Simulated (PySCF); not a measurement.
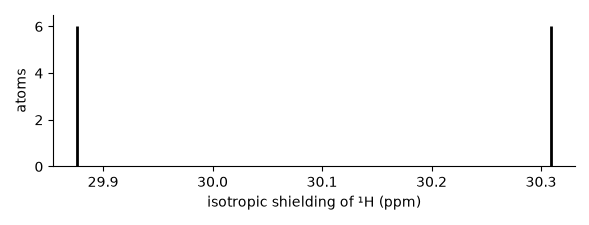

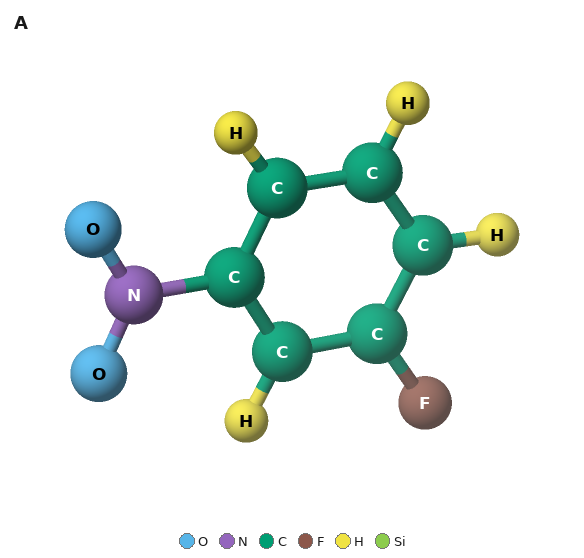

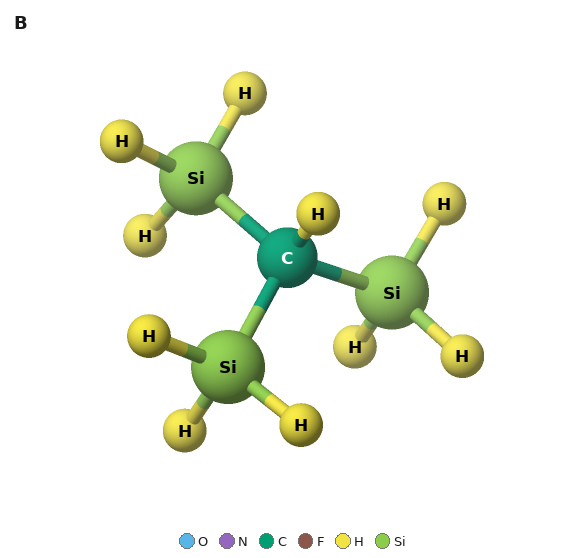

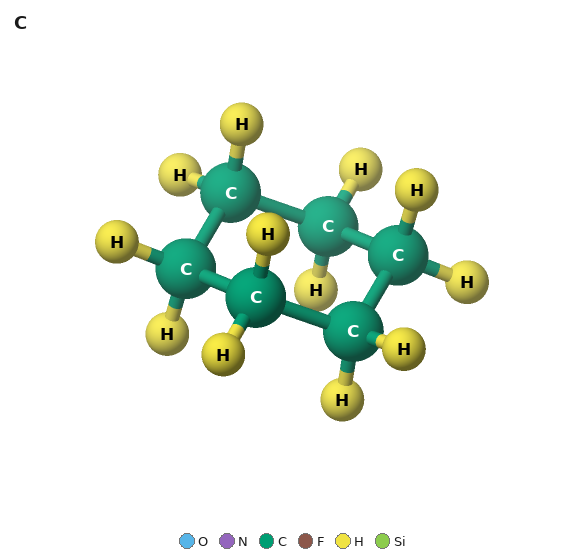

The sticks are computed shieldings of one of the molecules, for one fixed geometry (PBE0-D3(BJ)/def2-SVP) without averaging over rotations. Low shielding means a high chemical shift. Method: GIAO ωB97X-D/pcSseg-1 NMR shielding, non-relativistic, gas phase (PySCF 2.14.0).

Match the spectrum to a structure.

Answer. C, `C1CCCCC1`. Its 12 H atoms give lines at 29.88 (6 atoms), 30.31 (6 atoms) ppm.

Timing: 3 timed runs behind this (wB97X-D/pcSseg-1 NMR shielding; inputs of 14 to 18 atoms) needed 13 to 36 s of wall time each, on one thread of various Arm Neoverse and Intel Xeon processors. The hosts were shared with other jobs.
